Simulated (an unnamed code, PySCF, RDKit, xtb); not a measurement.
# Which structure has the formula CHBrCl2?

Given the formula CHBrCl2 and nothing else, which arrangement of the atoms is the most stable in the gas at 298.15 K, and what are its properties?

Plan: many cheap relaxations first (GFN2-xTB), then density-functional screening, relaxation at B3LYP-D3(BJ)/def2-SVP, vibrations and a final energy. The numbers are computed, not measured.

7 further runs of the same task are left out: 7 set aside as unsound or not needed.

## (1) Candidates

A program enumerates the bonding patterns with one Lewis structure each (two rings at most, one unusual centre or charged pair), with their diastereomers. O–O, O–halogen and N–halogen bonds and N–N–N chains are not drawn. That gives 1 candidate.

```csv
label,SMILES,spin
c238,ClC(Cl)Br,singlet
```

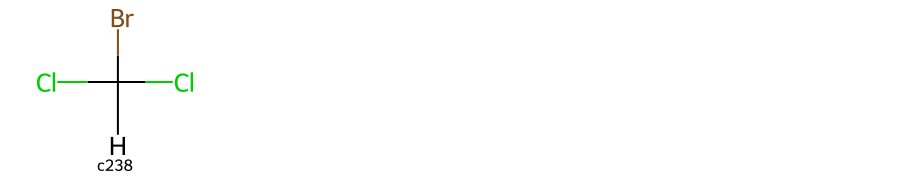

Structural formulas of the candidates.

Candidates are built by distance geometry, with a force field where one applies, in up to four conformers (letters a to d). 10 starts with atoms placed at random are added, to find patterns that the rules miss.

## (2) Search with GFN2-xTB

All 11 starts are relaxed the same way. One of them, c122 (atoms placed at random), in full:

start.xyz reads:

```xyz
5
c122
C      1.019740     0.309680    -0.250280
Br    -0.965770     1.219730    -0.394480
Cl    -0.264140    -1.188660    -0.728610
Cl    -0.151560    -0.373010     1.648270
H      0.313690    -1.453520     0.981750
```

On the command line:

```console
$ xtb start.xyz --gfn 2 --opt
```

Output, cut to the lines that bear on the results:

```text
* xtb version 6.7.1
[...]
          :  # basis functions                  35          :
[...]
          :  # electrons                        26          :
[...]
          :  Hamiltonian                  GFN2-xTB          :
[...]
          :  net charge                          0          :
          :  unpaired electrons                  0          :
[...]
   *** convergence criteria satisfied after 19 iterations ***
[...]
   *** GEOMETRY OPTIMIZATION CONVERGED AFTER 60 ITERATIONS ***
[...]
   *** convergence criteria satisfied after 3 iterations ***
[...]
         ::                     SUMMARY                     ::
         :::::::::::::::::::::::::::::::::::::::::::::::::::::
         :: total energy             -15.724962877297 Eh    ::
         :: gradient norm              0.000091978174 Eh/a0 ::
         :: HOMO-LUMO gap              1.959922806770 eV    ::
         ::.................................................::
         :: SCC energy               -15.747600638370 Eh    ::
         :: -> isotropic ES            0.009169560076 Eh    ::
         :: -> anisotropic ES         -0.005216300349 Eh    ::
         :: -> anisotropic XC         -0.005024588145 Eh    ::
         :: -> dispersion             -0.004207586043 Eh    ::
         :: repulsion energy           0.022637761073 Eh    ::
         :: add. restraining           0.000000000000 Eh    ::
         :: total charge              -0.000000000000 e     ::
         :::::::::::::::::::::::::::::::::::::::::::::::::::::
[...]
        13        2.0000           -0.3983863             -10.8406 (HOMO)
        14                         -0.3263604              -8.8807 (LUMO)
[...]
     #   Z          covCN         q      C6AA      α(0)
     1   6          2.066    -0.014    31.315     9.039
     2  35          1.246    -0.105   187.929    22.104
     3  17          1.202    -0.033   100.217    15.316
     4  17          1.131    -0.191   105.199    15.692
     5   1          0.844     0.342     0.601     1.215
[...]
     #   Z sym  total        # sym  WBO       # sym  WBO       # sym  WBO
 ---------------------------------------------------------------------------
     1   6      2.850 --     2      1.324     3      1.315     4      0.211
     2  35      1.468 --     1      1.324     3      0.105
     3  17      1.459 --     1      1.315     2      0.105
     4  17      1.172 --     5      0.883     1      0.211
     5   1      0.883 --     4      0.883
 ---------------------------------------------------------------------------
[...]
molecular dipole:
                 x           y           z       tot (Debye)
 q only:        0.638      -0.171       0.972
   full:        0.021      -0.687       0.189       1.812
molecular quadrupole (traceless):
[...]
          | TOTAL ENERGY              -15.724962877297 Eh   |
          | GRADIENT NORM               0.000091978174 Eh/α |
          | HOMO-LUMO GAP               1.959922806770 eV   |
           -------------------------------------------------
[...]
```

## (3) The minima found

11 of the 11 relaxations converged; 1 ended on a minimum already found. 10 distinct structures remain:

```
label             start          SMILES after     spin  energy (kcal/mol)           note
 c263  random and drawn             ClC(Cl)Br  singlet                0.0               
 c987            random   [Br].[Cl][CH][Cl] ‡  singlet               33.3  loosely bound
 c095            random    [Cl][Cl][CH][Br] ‡  singlet               44.8               
 c323            random    [Cl][CH][Br][Cl] ‡  singlet               47.9               
 c552            random            Br.Cl[C]Cl  singlet               52.8     fell apart
 c122            random            Cl.Cl[C]Br  singlet               55.0     fell apart
 c415            random            Cl.Cl[C]Br  singlet               57.6     fell apart
 c186            random            Cl.Cl[C]Br  singlet               58.7     fell apart
 c171            random  [Br].[C][Cl].[ClH] ‡  singlet              102.2     fell apart
 c137            random  [BrH].[C][Cl].[Cl] ‡  singlet              108.1     fell apart
```

‡ marks the bonded skeleton alone, with all bonds drawn single: no Lewis structure was assigned that passes a check against the bond lengths.

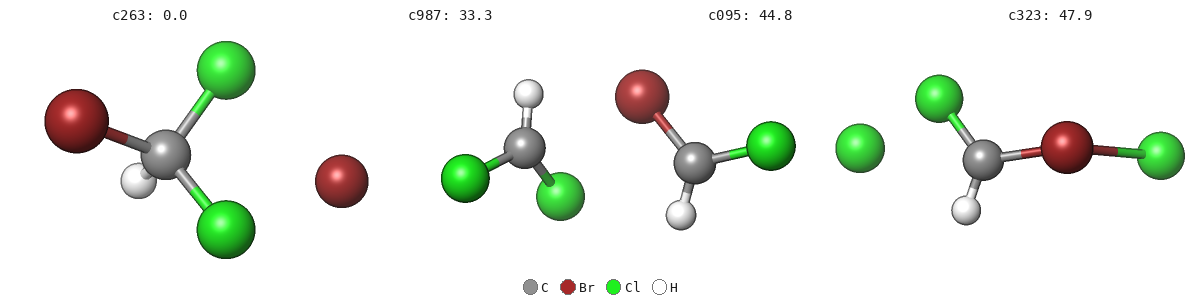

The 4 lowest minima that did not fall apart, with their GFN2-xTB energies in kcal/mol.

## (4) Second filter: single points

A choice of the minima (the low ones first, few conformers of a pattern, up to a cap) and the lowest that fell apart get a single point at r2SCAN-D4/def2-SVP on the tight-binding geometry, and one at HF/STO-3G for comparison. The lowest singlets are also tried as triplets at the same geometry (label ending in t). The first, c263:

input.yaml reads:

```yaml
crystal:
  periodic: [false, false, false]
  atoms:
    - {symbol: C, position_ang: [0.090331, -0.316594, 0.434472]}
    - {symbol: Br, position_ang: [1.729107, -0.623424, -0.573970]}
    - {symbol: Cl, position_ang: [-1.289837, -0.133747, -0.658428]}
    - {symbol: Cl, position_ang: [0.253291, 1.107812, 1.472218]}
    - {symbol: H, position_ang: [-0.065712, -1.195457, 1.060357]}
basis:
  gaussian: {orbitals: def2-SVP}
hamiltonian: {xc: r2scan, dispersion: d4}
scf: {lower_state_search: off}
```

On the command line:

```console
$ dft run input.yaml --threads 2 --pin off --max-ram 4350MiB --events-out events.jsonl --progress --plain --runs-dir runs
```

Output, cut to the lines that bear on the results:

```text
Warning: RAYON_NUM_THREADS=2 ignored (pool sized by the plan → 2); use --threads N
Functional definition: r2SCAN
  name "r2SCAN"
[...]
951 factors; their error is unknown
[...]
mean field -96124.94382557 eV, -3532.5265297627 hartree, gradient 3.8e-6 eV, S^2 0.000000; 0 other end points of the search recorded, 0 dependent functions left out
reference -96124.94383089 eV, -3532.5265299579 hartree; 38, 38 occupied and 49, 49 virtual orbitals, 951 factors
Total energy: -96124.97852043 eV, -3532.5278047752 hartree
Checks for a lower state left out: stability, starts, cluster_reference, orbital_swaps, neighbouring_geometries, increment
```

Run time: 1.7 s. Hardware: 2 threads of Arm Neoverse V1, shared host.

Relative energies in kcal/mol, each column from its lowest structure that stays in one piece:

```
label               SMILES     spin  GFN2-xTB  HF/STO-3G  r2SCAN-D4/def2-SVP
 c263            ClC(Cl)Br  singlet       0.0        0.0                 0.0
 c987  [Br].[Cl][CH][Cl] ‡  singlet      33.3      143.1                46.3
 c323   [Cl][CH][Br][Cl] ‡  singlet      47.9      112.5                50.2
 c095   [Cl][Cl][CH][Br] ‡  singlet      44.8      132.7                56.1
 c552           Br.Cl[C]Cl  singlet      52.8       96.8                65.5
c987t  [Br].[Cl][CH][Cl] ‡  triplet         –          –                66.5
c323t   [Cl][CH][Br][Cl] ‡  triplet         –          –                77.4
c263t            ClC(Cl)Br  triplet         –          –               114.6
```

‡ marks the bonded skeleton alone, with all bonds drawn single: no Lewis structure was assigned that passes a check against the bond lengths.

## (5) Third filter: density-functional geometries

3 candidates are relaxed at B3LYP-D3(BJ)/def2-SVP (chosen among the lowest in one piece). The first, c263:

input.yaml, as its differences from that of step 4:

```diff
@@ -1 +1,3 @@
+basis:
+  gaussian: {orbitals: def2-SVP}
 crystal:
@@ -8,5 +10,4 @@
     - {symbol: H, position_ang: [-0.065712, -1.195457, 1.060357]}
-basis:
-  gaussian: {orbitals: def2-SVP}
-hamiltonian: {xc: r2scan, dispersion: d4}
+hamiltonian: {xc: {name: B3LYP}, dispersion: d3bj}
 scf: {lower_state_search: off}
+relax: {f_tol: 0.003}
```

On the command line:

```console
$ dft run input.yaml --threads 2 --pin off --max-ram 4350MiB --events-out events.jsonl --progress --plain --runs-dir runs
```

Output, cut to the lines that bear on the results:

```text
Warning: RAYON_NUM_THREADS=2 ignored (pool sized by the plan → 2); use --threads N
[...]
Functional definition: B3LYP
  name "B3LYP"
[...]
892 factors; integrals over basis functions are off by at most 2.7e-4 eV
[...]
mean field -96128.69310581 eV, -3532.6643132701 hartree, gradient 1.7e-6 eV, S^2 0.000000; 0 other end points of the search recorded, 0 dependent functions left out
[...]
reference -96128.69332370 eV, -3532.6643212772 hartree; 38, 38 occupied and 49, 49 virtual orbitals, 892 factors
relax step   1: F+E_penalty+E_count = -96128.99638348 eV  Δ(F+E_penalty+E_count) = +0.000e0 eV  max|allowed force component| = 2.415e-1 eV/Å  Δτ_max = 0.0000 Å  (14 SCF iters, accepted)
[...]
relax step   4: F+E_penalty+E_count = -96129.00476268 eV  Δ(F+E_penalty+E_count) = -1.187e-4 eV  max|allowed force component| = 1.304e-2 eV/Å  Δτ_max = 0.0029 Å  (14 SCF iters, accepted)
[...]
relax step   5: F+E_penalty+E_count = -96129.00476970 eV  Δ(F+E_penalty+E_count) = -7.015e-6 eV  max|allowed force component| = 7.726e-4 eV/Å  Δτ_max = 0.0007 Å  (13 SCF iters, accepted)
Total energy: -96129.00498797 eV, -3532.6757747282 hartree
Atom 0 at     0.090983    -0.302752     0.426004 Å, force    -0.000387    -0.000582     0.000627 eV/Å
Atom 1 at     1.741035    -0.635806    -0.575178 Å, force     0.000652    -0.000107    -0.000407 eV/Å
Atom 2 at    -1.304627    -0.147013    -0.661266 Å, force     0.000079     0.000091     0.000303 eV/Å
Atom 3 at     0.255270     1.108162     1.492059 Å, force    -0.000240    -0.000174    -0.000147 eV/Å
Atom 4 at    -0.065481    -1.184000     1.053030 Å, force    -0.000104     0.000773    -0.000376 eV/Å
Dipole moment:    -0.040473    -0.174724     0.131165 e Å
Checks for a lower state left out: stability, starts, cluster_reference, orbital_swaps, neighbouring_geometries, increment
```

Run time: 8.4 s. Hardware: 2 threads of Arm Neoverse V1, shared host.

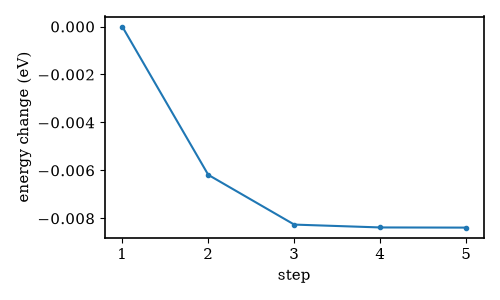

Energy along the run, all evaluated steps.

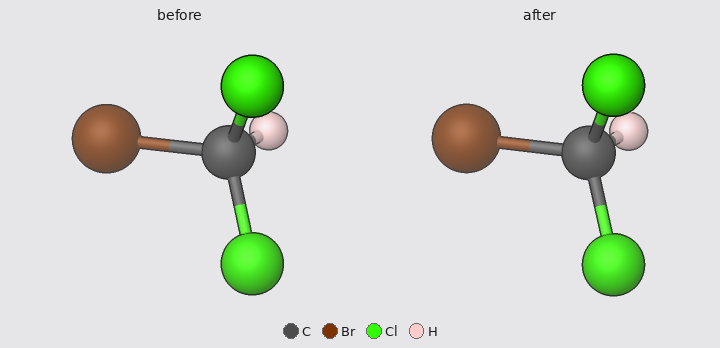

Before and after, at one scale.

After the run. Bond lengths: C1–Br2 1.959 Å, C1–Cl3 1.776 Å, C1–Cl4 1.776 Å, C1–H5 1.093 Å. Angles: Br2–C1–Cl3 111.3°, Br2–C1–Cl4 111.3°, Cl3–C1–Cl4 111.7°, Br2–C1–H5 106.1°, Cl3–C1–H5 108.0°, Cl4–C1–H5 108.0°.

## (6) Ranking at B3LYP-D3(BJ)/def2-SVP

```csv
label,spin,r2SCAN-D4/def2-SVP (kcal/mol),"B3LYP-D3(BJ)/def2-SVP, relaxed (kcal/mol)",time
c263,singlet,0.0,0.0,8.4 s
c987,singlet,46.3,48.5,15 s
c323,singlet,50.2,52.5,14 s
```

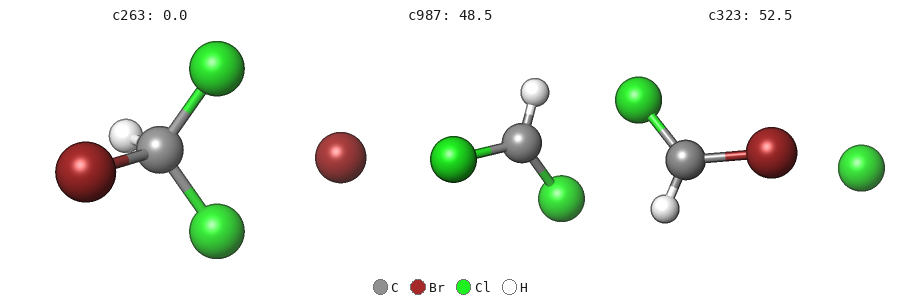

The relaxed structures, with energies at B3LYP-D3(BJ)/def2-SVP in kcal/mol.

## (7) Harmonic analysis of the finalists

The lowest few in one piece go on as finalists. Harmonic vibrations at B3LYP-D3(BJ)/def2-SVP test each finalist and give the zero-point energy and the thermal terms. The first, c263:

input.yaml reads:

```yaml
basis:
  gaussian:
    orbitals: def2-SVP
crystal:
  periodic: [false, false, false]
  atoms:
    - {symbol: C, position_ang: [0.090983, -0.302752, 0.426004]}
    - {symbol: Br, position_ang: [1.741035, -0.635806, -0.575178]}
    - {symbol: Cl, position_ang: [-1.304627, -0.147013, -0.661266]}
    - {symbol: Cl, position_ang: [0.255270, 1.108162, 1.492059]}
    - {symbol: H, position_ang: [-0.065481, -1.184000, 1.053030]}
hamiltonian:
  xc: {name: B3LYP}
  dispersion: d3bj
scf:
  lower_state_search: off
phonons: {}
```

On the command line:

```console
$ dft run input.yaml --threads 2 --pin off --max-ram 4350MiB --events-out events.jsonl --progress --plain --runs-dir runs
```

Output, cut to the lines that bear on the results:

```text
Warning: RAYON_NUM_THREADS=2 ignored (pool sized by the plan → 2); use --threads N
[... 2 set-up lines as earlier in the session ...]
[...]
891 factors; integrals over basis functions are off by at most 3.5e-4 eV
[...]
mean field -96128.70313239 eV, -3532.6646817401 hartree, gradient 1.9e-6 eV, S^2 0.000000; 0 other end points of the search recorded, 0 dependent functions left out
[...]
reference -96128.70335067 eV, -3532.6646897617 hartree; 38, 38 occupied and 49, 49 virtual orbitals, 891 factors
[...]
891 factors; integrals over basis functions are off by at most 3.5e-4 eV
mean field -96128.70304773 eV, -3532.6646786290 hartree, gradient 1.1e-6 eV, S^2 0.000000; 0 other end points of the search recorded, 0 dependent functions left out
[...]
reference -96128.70326600 eV, -3532.6646866503 hartree; 38, 38 occupied and 49, 49 virtual orbitals, 891 factors
[...]
reference -96128.70329052 eV, -3532.6646875511 hartree; 38, 38 occupied and 49, 49 virtual orbitals, 891 factors
Total energy: -96129.00498784 eV, -3532.6757747232 hartree
Atom 0 at     0.090983    -0.302752     0.426004 Å, force    -0.000386    -0.000586     0.000622 eV/Å
Atom 1 at     1.741035    -0.635806    -0.575178 Å, force     0.000652    -0.000106    -0.000410 eV/Å
Atom 2 at    -1.304627    -0.147013    -0.661266 Å, force     0.000081     0.000091     0.000303 eV/Å
Atom 3 at     0.255270     1.108162     1.492059 Å, force    -0.000241    -0.000168    -0.000142 eV/Å
Atom 4 at    -0.065481    -1.184000     1.053030 Å, force    -0.000106     0.000770    -0.000372 eV/Å
Dipole moment:    -0.040473    -0.174724     0.131166 e Å
Vibrations: 211.94 217.31 327.31 594.01 707.33 749.24 1179.15 1220.13 3180.65 cm⁻¹, zero-point energy 0.519931 eV
Checks for a lower state left out: stability, starts, cluster_reference, orbital_swaps, neighbouring_geometries, increment
```

Run time: 26 s. Hardware: 2 threads of Arm Neoverse V1, shared host.

## (8) Zero-point energy and free-energy terms

At 298.15 K and 1 atm, ideal gas, rigid rotor and harmonic oscillator:

```
label               SMILES     spin  point group  lowest mode (cm⁻¹)  zero-point (kcal/mol)  G − E (kcal/mol)
 c263            ClC(Cl)Br  singlet           Cs                 212                   12.0              -7.1
 c987  [Br].[Cl][CH][Cl] ‡  singlet           C1                  63                   11.1              -9.2
 c323   [Cl][CH][Br][Cl] ‡  singlet           C1                  67                   10.8              -9.5
```

Chiral structures get −RT ln 2 for their mirror image.

‡ marks the bonded skeleton alone, with all bonds drawn single: no Lewis structure was assigned that passes a check against the bond lengths.

## (9) Energies at the top level

Each finalist gets a single point at CCSD(T)/def2-TZVP.

c263, CCSD(T)/def2-TZVP:

input.yaml reads:

```yaml
crystal:
  periodic: [false, false, false]
  atoms:
    - symbol: C
      position_ang: [0.090983, -0.302752, 0.426004]
    - symbol: Br
      position_ang: [1.741035, -0.635806, -0.575178]
    - symbol: Cl
      position_ang: [-1.304627, -0.147013, -0.661266]
    - symbol: Cl
      position_ang: [0.255270, 1.108162, 1.492059]
    - symbol: H
      position_ang: [-0.065481, -1.184000, 1.053030]
basis:
  gaussian:
    orbitals: def2-TZVP
correlation:
  method: ccsd_t
  frozen_orbitals: {Cl: 5, H: 0, C: 1, Br: 9}
```

On the command line:

```console
$ dft run input.yaml --threads 2 --pin off --max-ram 4350MiB --events-out events.jsonl --progress --plain --runs-dir runs
```

Output, cut to the lines that bear on the results:

```text
Warning: RAYON_NUM_THREADS=2 ignored (pool sized by the plan → 2); use --threads N
Functional definition: HF
  name "HF"
[...]
1005 factors; integrals over basis functions are off by at most 1.4e-3 eV
[...]
mean field -96052.92078465 eV, -3529.8797318277 hartree, gradient 1.8e-6 eV, S^2 0.000000; 0 other end points of the search recorded, 0 dependent functions left out
20 core orbitals not correlated: weight in the atoms' cores, before any rotation towards them, 1.000 or more for the frozen orbitals, at most 0.000 for the correlated occupied ones
reference -96052.92078465 eV, -3529.8797318277 hartree; 18, 18 occupied and 121, 121 virtual orbitals, 1005 factors
second order -22.24112775 eV of doubles, -0.00000000 eV of singles
cycle   1  -22.61314538 eV  change   -3.7e-1 eV  update   1.0e-1
[...]
cycle   9  -23.25908761 eV  change   -5.9e-6 eV  update   1.8e-5
perturbative correction -1.01546078 eV, -0.0373174955 hartree
Total energy: -96077.19533304 eV, -3530.7718050274 hartree
```

It took 22 s on 2 threads of Arm Neoverse V1, shared host; peak memory 0.84 GiB.

## (10) c987 at CCSD(T)/def2-TZVP

input.yaml reads:

```yaml
crystal:
  periodic: [false, false, false]
  atoms:
    - symbol: C
      position_ang: [-0.151355, -0.646696, -1.021990]
    - symbol: Br
      position_ang: [0.505037, 0.189001, 2.614175]
    - symbol: Cl
      position_ang: [1.022235, -0.412354, 0.085112]
    - symbol: Cl
      position_ang: [-0.995806, -2.114312, -1.145346]
    - symbol: H
      position_ang: [-0.620072, 0.228260, -1.479780]
basis:
  gaussian: {orbitals: def2-TZVP}
correlation: {method: ccsd_t, frozen_orbitals: {Cl: 5, H: 0, C: 1, Br: 9}}
```

On the command line:

```console
$ dft run input.yaml --threads 2 --pin off --max-ram 4350MiB --events-out events.jsonl --progress --plain --runs-dir runs
```

Output, cut to the lines that bear on the results:

```text
Warning: RAYON_NUM_THREADS=2 ignored (pool sized by the plan → 2); use --threads N
[... 2 set-up lines as earlier in the session ...]
[...]
1001 factors; integrals over basis functions are off by at most 9.4e-4 eV
[...]
mean field -96049.82421333 eV, -3529.7659349307 hartree, gradient 2.2e-6 eV, S^2 0.000000; 1 other end points of the search recorded, 0 dependent functions left out; unrestricted orbitals would lower it
[...]
unrestricted determinant -96051.19631250 eV, -3529.8163586450 hartree, S^2 0.9424
20 core orbitals not correlated: weight in the atoms' cores, before any rotation towards them, 1.000 or more for the frozen orbitals, at most 0.000 for the correlated occupied ones
reference -96049.82421333 eV, -3529.7659349307 hartree; 18, 18 occupied and 121, 121 virtual orbitals, 1001 factors
second order -22.97955229 eV of doubles, -0.00000000 eV of singles
cycle   1  -22.79211000 eV  change    1.9e-1 eV  update   2.0e-1
[...]
cycle  15  -23.75612835 eV  change    2.9e-5 eV  update   1.7e-5
perturbative correction -1.35345671 eV, -0.0497386168 hartree
Total energy: -96074.93379839 eV, -3530.6886951618 hartree
```

It took 72 s on 2 threads of Arm Neoverse V1, shared host; peak memory 1.1 GiB.

For c987, c323 the log finds that unrestricted Hartree-Fock orbitals lie lower, a sign to watch the closed-shell reference there.

## (11) The ranking

Energies in kcal/mol from c263; G adds the thermal terms to the CCSD(T)/def2-TZVP energy. The columns left of the relaxed level are at the tight-binding geometries.

```
label               SMILES     spin  GFN2-xTB  HF/STO-3G  r2SCAN-D4/def2-SVP  B3LYP-D3(BJ)/def2-SVP  HF/def2-TZVP  MP2/def2-TZVP  CCSD(T)/def2-TZVP     G  share at equilibrium     T1
 c263            ClC(Cl)Br  singlet       0.0        0.0                 0.0                    0.0           0.0            0.0                0.0   0.0               100.0 %  0.009
 c987  [Br].[Cl][CH][Cl] ‡  singlet      33.3      143.1                46.3                   48.5          71.4           54.4               52.2  50.0               < 0.1 %  0.028
 c323   [Cl][CH][Br][Cl] ‡  singlet      47.9      112.5                50.2                   52.5          75.6           56.7               56.0  53.6               < 0.1 %  0.022
```

‡ marks the bonded skeleton alone, with all bonds drawn single: no Lewis structure was assigned that passes a check against the bond lengths.

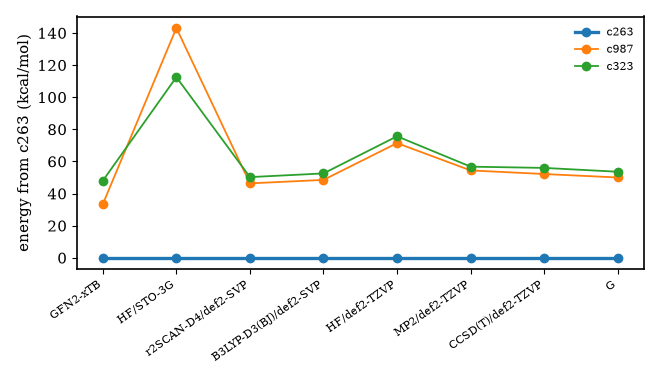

The finalists at each level, measured from c263.

Lowest found: c263, `ClC(Cl)Br`, a singlet of point group Cs. Bond lengths: C1–Br2 1.959 Å, C1–Cl3 1.776 Å, C1–Cl4 1.776 Å, C1–H5 1.093 Å. Angles: Br2–C1–Cl3 111.3°, Br2–C1–Cl4 111.3°, Cl3–C1–Cl4 111.7°, Br2–C1–H5 106.1°, Cl3–C1–H5 108.0°, Cl4–C1–H5 108.0°.

```xyz
5

C     0.0910   -0.3028    0.4260
Br    1.7410   -0.6358   -0.5752
Cl   -1.3046   -0.1470   -0.6613
Cl    0.2553    1.1082    1.4921
H    -0.0655   -1.1840    1.0530
```

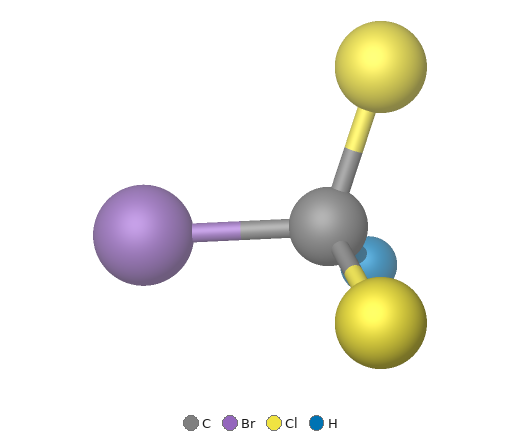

The lowest structure found, seen from a chosen angle (carbon grey, bromine purple, chlorine yellow, hydrogen blue).

(Part 1 of 2 ends here.)
